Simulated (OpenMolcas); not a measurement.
# Geometry relaxation, with input and output: GaF (part 1 of 3)

System: GaF, SMILES [F][Ga].
Method: CASSCF/ANO-RCC-VTZP, DKH2 (OpenMolcas 26.06).

The geometry comes from this level: PBE0-D4/def2-TZVP.

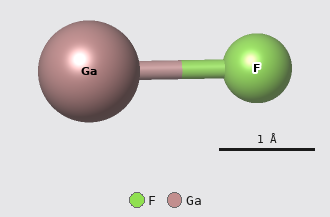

**Figure 1.** The starting structure (ball-and-stick view, seen at a tilt). Sticks mark near contacts. Bond lengths as drawn: F–Ga 1.79 Å.

## Input
```
>>> EXPORT MOLCAS_PRINT=2
&GATEWAY
Coord
2
angstrom
F        0.000000       0.000000       0.006300
Ga       0.000000       0.000000       1.792850
Basis
ANO-RCC-VTZP
Group
NoSym
RICD
>>> COPY $CurrDir/step2.RasOrb $Project.RasOrb
>>> EXPORT MOLCAS_MAXITER=40
>>> Do While
&SEWARD
&RASSCF
FileOrb
$Project.RasOrb
Spin
1
Nactel
8 0 0
Inactive
16
Ras2
7
OrbListing
Nothing
OrbAppear
Compact
&SLAPAF
>>> EndDo
```

Command:
```bash
export MOLCAS_MEM=1860
pymolcas step6.inp > step6.log
```

## Output
```
--- Start Module: gateway ---

                                              &GATEWAY

                       available to each process: 1.9 GB of memory, 1 thread

++    Symmetry information:
      ---------------------

                    Character Table for C1

                             E
                    a        1  x, y, xy, Rz, z, xz, Ry, yz, Rx, I
--

++    Basis set information:
      ----------------------

      Basis set label: F.ANO-RCC...4S3P2D1F.

      Electronic valence basis set:
      ------------------
      Associated Effective Charge   9.000000 au
      Associated Actual Charge      9.000000 au
      Nuclear Model: Point charge

      Shell  nPrim  nBasis  Cartesian Spherical Contaminant
         s      14       4        X
         p       9       3        X
         d       4       2                 X
         f       3       1                 X

      Basis set label: GA.ANO-RCC...6S5P3D1F.

      Electronic valence basis set:
      ------------------
      Associated Effective Charge  31.000000 au
      Associated Actual Charge     31.000000 au
      Nuclear Model: Point charge

      Shell  nPrim  nBasis  Cartesian Spherical Contaminant
         s      20       6        X
         p      17       5        X
         d      11       3                 X
         f       5       1                 X
--

++    Molecular structure info:
      -------------------------

                    ************************************************
                    **** Cartesian Coordinates / bohr, angstrom ****
                    ************************************************

     Center  Label                x              y              z                     x              y              z
        1      F1               0.000000       0.000000       0.011905              0.000000       0.000000       0.006300
        2      GA2              0.000000       0.000000       3.387995              0.000000       0.000000       1.792850
--

            Nuclear Potential Energy             82.63997187 au

--- Stop Module: gateway /rc=_RC_ALL_IS_WELL_ ---
--- Module gateway spent 3 seconds ---

>>> COPY step2.RasOrb step6.RasOrb

>>> EXPORT MOLCAS_MAXITER = 40

--- Start Module: seward ---

                                              &SEWARD

                       available to each process: 1.9 GB of memory, 1 thread

               SEWARD will generate:
                  Multipole Moment integrals up to order  2
                  Kinetic Energy integrals
                  Nuclear Attraction integrals (point charge)
                  One-Electron Hamiltonian integrals
                  Velocity integrals
                  Relativistic Douglas-Kroll-Hess integrals:
                    - Parametrization         : EXP
                    - DKH order of Hamiltonian: 2
                    - DKH order of Properties : 0
                         - multipole moment operators
                         - electric potential operators
                         - contact operators
                  Orbital angular momentum around (  0.0000   0.0000   2.6585 )
                  Velocity quadrupole around (  0.0000   0.0000   2.6585 )
                  Atomic mean-field integrals
                  RI decomposed two-electron repulsion integrals stored Cholesky style
                   - acCD auxiliary basis
                   - CD Threshold:   1.00E-04

                   Integrals are discarded if absolute value <: 1.00E-14
                   Integral cutoff threshold is set to       <: 1.00E-16

            Nuclear Potential Energy             82.63997187 au

      Basis set specifications :
      Symmetry species         a
      Basis functions           73

--- Stop Module: seward /rc=_RC_ALL_IS_WELL_ ---
--- Module seward spent 2 seconds ---

--- Start Module: rasscf ---

                                              &RASSCF

                       available to each process: 1.9 GB of memory, 1 thread

      Header of the ONEINT file:
      --------------------------

      OrdInt status: non-squared

      Cartesian coordinates in angstrom:
      -----------------------------------------------------
      No.  Label        X            Y            Z
      -----------------------------------------------------
       1   F1         0.00000000   0.00000000   0.00630000
       2   GA2        0.00000000   0.00000000   1.79285000
      -----------------------------------------------------
      Nuclear repulsion energy =   82.63997187

++    Wave function specifications:
      -----------------------------

      Number of closed shell electrons          32
      Number of electrons in active shells       8
      Max number of holes in RAS1 space          0
      Max nr of electrons in RAS3 space          0
      Number of inactive orbitals               16
      Number of active orbitals                  7
      Number of secondary orbitals              50
      Spin quantum number                      0.0
      State symmetry                             1
--

++    Orbital specifications:
      -----------------------

      Symmetry species                           1
                                                 a
      Frozen orbitals                            0
      Inactive orbitals                         16
      Active orbitals                            7
      RAS1 orbitals                              0
      RAS2 orbitals                              7
      RAS3 orbitals                              0
      Secondary orbitals                        50
      Deleted orbitals                           0
      Number of basis functions                 73
--

++    CI expansion specifications:
      ----------------------------

      Number of CSFs                           490
      Number of spin combinations              630
      Number of determinants                  1225
      Number of root(s) required                 1
      Root chosen for geometry opt.              1
      CI root used                               1

      highest root included in the CI            1
      max. size of the explicit Hamiltonian    200
--

++    Optimization specifications:
      ----------------------------

      RASSCF algorithm: LK RI/DF
      Maximum number of macro iterations       200
      Maximum number of SX iterations          100
      Threshold for RASSCF energy            1.000E-08
      Threshold for max MO rotation          1.000E-01
      Threshold for max BLB element          1.000E-04
      Level shift parameter                  5.000E-01
      Make Quasi-Newton update
--

      The MO-coefficients are taken from the file:
      step6.RasOrb
      Title: RASSCF average (pseudo-natural) orbitals

      Total molecular charge    0.00

      ************************************************************************************************************************
      *                                            Wave function control section                                             *
      ************************************************************************************************************************

                                         RASSCF iterations: Energy and convergence statistics
                                         ----------------------------------------------------

          iter iter root      energy       change     param      element    value   shift minimum  type update hh:mm:ss
 Nr of preliminary CI iterations:   4
      Total energies have been shifted. Add                -2000.00 au
        1   1    5    1   -41.88943429    0.00E+00   2.80E-04   17  44 1  1.31E-05   0.00   0.00    SX    NO    0:00:00
        2   1    4    1   -41.88943430   -2.11E-09   1.16E-04    6  65 1 -2.58E-06   0.00   0.00    SX    NO    0:00:00
        3   1    3    1   -41.88943430   -1.73E-10   5.46E-05   16  23 1 -5.52E-07   0.00   0.00    SX    NO    0:00:00
        4   3    3    1   -41.88943433   -3.34E-08*  1.89E-04    6  23 1 -2.11E-05   0.00   0.00    SX    NO    0:00:00
        5   1    3    1   -41.88943433   -9.93E-10   6.27E-05   20  65 1 -1.12E-06   0.00   1.20    QN   YES    0:00:00
      Convergence after  5 iterations
        6   1    3    1   -41.88943433    8.41E-12   6.27E-05    6  23 1  4.89E-07   0.00   1.20    QN   YES    0:00:00

      ************************************************************************************************************************
                                                      Wave function printout:
                       occupation of active orbitals, and spin coupling of open shells (u,d: Spin up or down)
      ************************************************************************************************************************

      Note: transformation to natural orbitals
      has been made, which may change the order of the CSFs.

      printout of CI-coefficients larger than  0.05 for root  1
      energy=   -2041.889434
      conf/sym  1111111     Coeff  Weight
             1  2222000   0.98501 0.97024
            74  2202020  -0.05844 0.00341
            92  2ud2ud0  -0.05192 0.00270
           119  u2d20ud   0.05301 0.00281
           131  2022200  -0.05844 0.00341
           157  ud22u0d   0.05301 0.00281
           185  0222002  -0.06219 0.00387
           191  2uu2dd0   0.05729 0.00328
           212  u2u20dd   0.05576 0.00311
           224  uu22d0d   0.05576 0.00311

      Natural orbitals and occupation numbers for root  1
      sym 1:   1.979421   1.980183   1.980183   1.999469   0.019915   0.019915   0.020913

      ************************************************************************************************************************
      *                                                    Final results                                                     *
      ************************************************************************************************************************

++    Final optimization conditions:
      ------------------------------

      Average CI energy                           -2041.88943433
      RASSCF energy for state  1                  -2041.88943433
      Super-CI energy                                -0.00000000
      RASSCF energy change                            0.00000000
      Max change in MO coefficients               6.133E-05
      Max non-diagonal density matrix element     6.272E-05
      Maximum BLB matrix element                  4.889E-07
      (orbital pair   6,  23 in symmetry   1)
      Norm of electronic gradient            1.280E-06
--

      Final state energy(ies):
      ------------------------

::    RASSCF root number  1 Total energy:  -2041.88943433
      Von Neumann Entropy (Root   1) =  0.24483

      Mulliken population analysis for root number:  1
      -----------------------------------------------

++    Molecular charges:
      ------------------

      Mulliken charges per centre
      ---------------------------

                F1      GA2
      Total    9.6221 30.3779

      N-E     -0.6221  0.6221

      Total electronic charge=   40.000000

      Total            charge=   -0.000000
--

      Expectation values of various properties for root number:  1
      -----------------------------------------------------------

++    Molecular properties:
      ---------------------

      Charge (e):
                      =   -0.0000
      Dipole Moment (debye):
      Origin of the operator (angstrom)=    0.0000    0.0000    1.4068
                   X= -4.7403E-11               Y= -1.8305E-09               Z=  2.2058E+00           Total=  2.2058E+00
      Quadrupole Moment (debye*angstrom):
      Origin of the operator (angstrom)=    0.0000    0.0000    1.4068
                  XX= -1.9189E+01              XY= -1.1505E-07              XZ=  5.2628E-11              YY= -1.9189E+01
                  YZ=  1.6896E-09              ZZ= -2.6829E+01
      In traceless form (debye*angstrom)
                  XX=  3.8201E+00              XY= -1.7258E-07              XZ=  7.8942E-11              YY=  3.8201E+00
                  YZ=  2.5343E-09              ZZ= -7.6402E+00
--

      LoProp population analysis for root number:  1
      -----------------------------------------------

++    LoProp analysis:
      ----------------

++    Static properties:
      ------------------

      LoProp Charges per center

                   F1       GA2
      Nuclear      9.0000  31.0000
      Electronic  -9.5553 -30.4447

      Total       -0.5553   0.5553
--

      Natural Bond Order analysis for root number:  1

++    Natural Bond Order analysis
      ---------------------------
      Based on LoProp computed density
      -------------------------------------------------------------------------------------
      Atom A       Atom B       Bond Order
      -------------------------------------------------------------------------------------
      NBO located      1.000 non-bonded electrons on atom F1
      NBO located      0.995 non-bonded electrons on atom F1
      NBO located      0.995 non-bonded electrons on atom F1
      NBO located      0.993 non-bonded electrons on atom GA2
      NBO located      0.997 non-bonded electrons on atom GA2
      NBO located      0.998 non-bonded electrons on atom GA2
      NBO located      0.999 non-bonded electrons on atom GA2
      NBO located      0.999 non-bonded electrons on atom GA2
      NBO located      1.000 non-bonded electrons on atom GA2
      NBO located      1.000 non-bonded electrons on atom GA2
      NBO located      1.000 non-bonded electrons on atom GA2
      NBO located      1.000 non-bonded electrons on atom GA2
      NBO located      1.000 non-bonded electrons on atom GA2
      NBO located      1.000 non-bonded electrons on atom GA2
      NBO located      1.000 non-bonded electrons on atom GA2
      NBO located      1.000 non-bonded electrons on atom GA2
      NBO located      1.000 non-bonded electrons on atom GA2
      The remaining    3.085 electrons are to be considered as diffuse
--

--

      Average orbitals are written to the RASORB file
      Natural orbitals for root   1 are written to the RASORB.1 file
      Spin density orbitals for root   1 are written to the SPDORB.1 file

--- Stop Module: rasscf /rc=_RC_ALL_IS_WELL_ ---
--- Module rasscf spent 2 seconds ---

--- Start Module: slapaf ---

                                              &SLAPAF

                       available to each process: 1.9 GB of memory, 1 thread

--- Stop Module: slapaf /rc=_RC_INVOKED_OTHER_MODULE_ ---

--- Start Module: alaska ---

                                              &ALASKA

                       available to each process: 1.9 GB of memory, 1 thread

                     Threshold for contributions to the gradient: 1.000E-07

                    ********************************************
                    * Symmetry Adapted Cartesian Displacements *
                    ********************************************

           Irreducible representation : a
           Basis function(s) of irrep: x, y, xy, Rz, z, xz, Ry, yz, Rx, I

 Basis Label        Type   Center Phase
   1   F1           x         1     1
   2   F1           y         1     1
   3   F1           z         1     1
   4   GA2          x         2     1
   5   GA2          y         2     1
   6   GA2          z         2     1

                     No automatic utilization of translational and rotational invariance of the energy is employed.

 RI-ERI gradients!

 **************************************************
 *              Molecular gradients               *
 **************************************************

  Irreducible representation: a
 ------------------------------------------------------------------------------------------
                              X                       Y                       Z
 ------------------------------------------------------------------------------------------
  F1                8.16281501629093E-13   -2.88076728450645E-11    1.98983604724745E-03
  GA2              -8.16281501629086E-13    2.88076728450660E-11   -1.98983604723324E-03
 ------------------------------------------------------------------------------------------

--- Stop Module: alaska /rc=_RC_ALL_IS_WELL_ ---
--- Module alaska spent 3 seconds ---

--- Start Module: slapaf ---

                                              &SLAPAF

                       available to each process: 1.9 GB of memory, 1 thread

++       Slapaf input parameters:
         ------------------------

 Maximum number of iterations:                40
 Convergence test a la Schlegel.
 Convergence criterion on gradient/para.<=: 3.0E-04
 Convergence criterion on step/parameter<=: 3.0E-04
 Convergence criterion on energy change <=: 0.0E+00
 Parameters for step-restricted optimization
 Maximum step length (initial seed):       3.00E-01

 -RFO activated with parameters:
   Maximum number of data points used in RFO:      5
 Line search is performed

 -Optimization for minimum.
  Optimization method: RS-RFO.

 -Initial Hessian guessed by Hessian Model Function (HMF).
  HMF augmented with weak interactions.

 -Hessian update method: Broyden-Fletcher-Goldfarb-Shanno
  Maximum number of points in Hessian update:  5

 -Relaxation will be done on non-redundant internal coordinates, based on
  force constant weighted redundant internal coordinates.

--
```

The OpenMolcas run behind this (2 atoms in its input) took 31 s on one thread of Arm Neoverse V1. The host was shared, so the time is rough.
